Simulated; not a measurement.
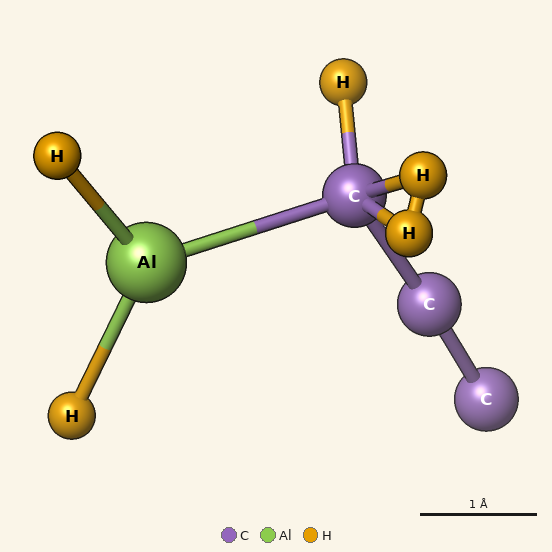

Starting geometry of the run.

Input:

```yaml
crystal:
  periodic: [false, false, false]
  atoms:
    - {symbol: C, position_ang: [-0.531719, 1.733186, -1.375326]}
    - {symbol: C, position_ang: [0.096349, 0.900260, -0.776241]}
    - {symbol: C, position_ang: [0.787573, -0.120589, -0.031049]}
    - {symbol: Al, position_ang: [-0.420437, -1.208365, 1.090328]}
    - {symbol: H, position_ang: [0.828599, -0.826610, -0.820638]}
    - {symbol: H, position_ang: [1.330982, -0.798527, -0.701201]}
    - {symbol: H, position_ang: [1.550409, 0.319434, 0.624267]}
    - {symbol: H, position_ang: [0.225251, -2.420449, 1.888789]}
    - {symbol: H, position_ang: [-1.964533, -0.880113, 1.191439]}
basis:
  gaussian: {orbitals: def2-SVP}
hamiltonian: {xc: pbe, dispersion: d4}
relax: {f_tol: 0.03, max_steps: 250}
```

Command:

```sh
dft run in.yaml --threads 2 --pin off --events-out ev --progress --plain --max-ram 4352MiB
```

Output (its end):

```
957 factors; their error is unknown
mean field -9774.97432056 eV, -359.2236805651 hartree, gradient 2.5e-5 eV, S^2 0.000000; 1 other end points of the search recorded, 0 dependent functions left out
the calculation of the forces begins
reference -9774.97436475 eV, -359.2236821890 hartree; 18, 18 occupied and 67, 67 virtual orbitals, 957 factors
Total energy: -9775.11414234 eV, -359.2288189205 hartree
Atom 0 at    -0.332162    -0.419050     0.488695 Å, force    -0.002393    -0.000312     0.000516 eV/Å
Atom 1 at     0.692276    -0.322537    -0.198969 Å, force    -0.000973     0.000979     0.000086 eV/Å
Atom 2 at     1.894854    -0.209351    -1.007944 Å, force     0.007053     0.018141     0.010105 eV/Å
Atom 3 at    -1.911025    -0.565307     1.548320 Å, force     0.005139     0.001167    -0.003873 eV/Å
Atom 4 at     2.136775    -1.173831    -1.501804 Å, force     0.001667    -0.003838    -0.005081 eV/Å
Atom 5 at     1.769063     0.550255    -1.808320 Å, force    -0.004818    -0.007588    -0.001796 eV/Å
Atom 6 at     2.773264     0.088047    -0.397169 Å, force    -0.004096    -0.007525    -0.001278 eV/Å
Atom 7 at    -1.828685    -0.293390     3.120052 Å, force     0.000961     0.000213     0.002767 eV/Å
Atom 8 at    -3.291885    -0.956609     0.847507 Å, force    -0.002541    -0.001237    -0.001445 eV/Å
Dipole moment:     0.345249     0.031654    -0.235929 e Å
```

Run time: a run of the calculation behind this (9 atoms in its input) took 37 s on 2 threads of Arm Neoverse V1. The host was shared with other jobs. The program was a development build.
